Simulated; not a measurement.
Input file:

```
crystal:
  periodic: [false, false, false]
  atoms:
    - {symbol: C, position_ang: [-1.832442, 0.410392, -0.471057]}
    - {symbol: Mo, position_ang: [0.242662, 0.090078, -0.258747]}
    - {symbol: C, position_ang: [0.824999, -0.804599, 1.561756]}
    - {symbol: N, position_ang: [0.732760, -0.967127, -1.531006]}
    - {symbol: N, position_ang: [1.012264, 1.631983, -0.342749]}
    - {symbol: H, position_ang: [-2.164852, 1.064000, 0.342727]}
    - {symbol: H, position_ang: [-2.105104, 0.874320, -1.420311]}
    - {symbol: H, position_ang: [-2.339606, -0.557916, -0.399663]}
    - {symbol: H, position_ang: [0.498253, -0.156952, 2.382659]}
    - {symbol: H, position_ang: [1.902593, -0.953443, 1.647191]}
    - {symbol: H, position_ang: [0.332422, -1.779791, 1.640261]}
    - {symbol: H, position_ang: [1.271467, -1.177208, -2.360550]}
    - {symbol: H, position_ang: [1.644983, 2.291265, -0.775814]}
basis:
  gaussian: {orbitals: def2-TZVPP}
hamiltonian: {xc: pbe0, dispersion: d4}
output: {orbitals: {seedname: orbitals}}
```

Command:

```sh
dft run in.yaml --threads 4 --pin off --events-out ev --progress --plain --max-ram 11315MiB
```

Geometry: PBE0-D4/def2-TZVP; core potentials replace the inner electrons of Mo.

Level of theory: RKS PBE0-D4/def2-TZVPP.

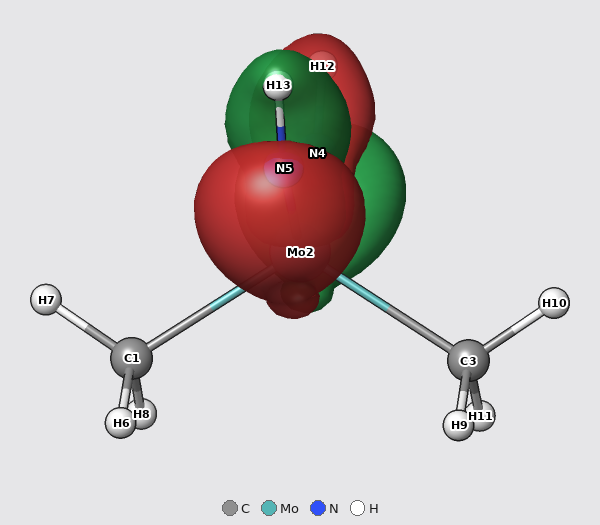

C2H8MoN2 (SMILES [CH3][Mo]([CH3])(=[NH])=[NH]). The HOMO−1 at ±0.15 Å⁻³ᐟ² (green and red are the two phases), seen across its widest extent.

Question: Where does this orbital lie, and at what energy?

Answer: It lies mainly on N4 (about 35 %), N5 (about 35 %) and Mo2 (about 15 %). Its energy is −7.84 eV.

The PBE0-D4/def2-TZVPP single point behind this (13 atoms in its input) took 2.1 s of wall time on 4 threads of Intel Xeon 6975P-C. The host was shared with other jobs. The program was a development build.
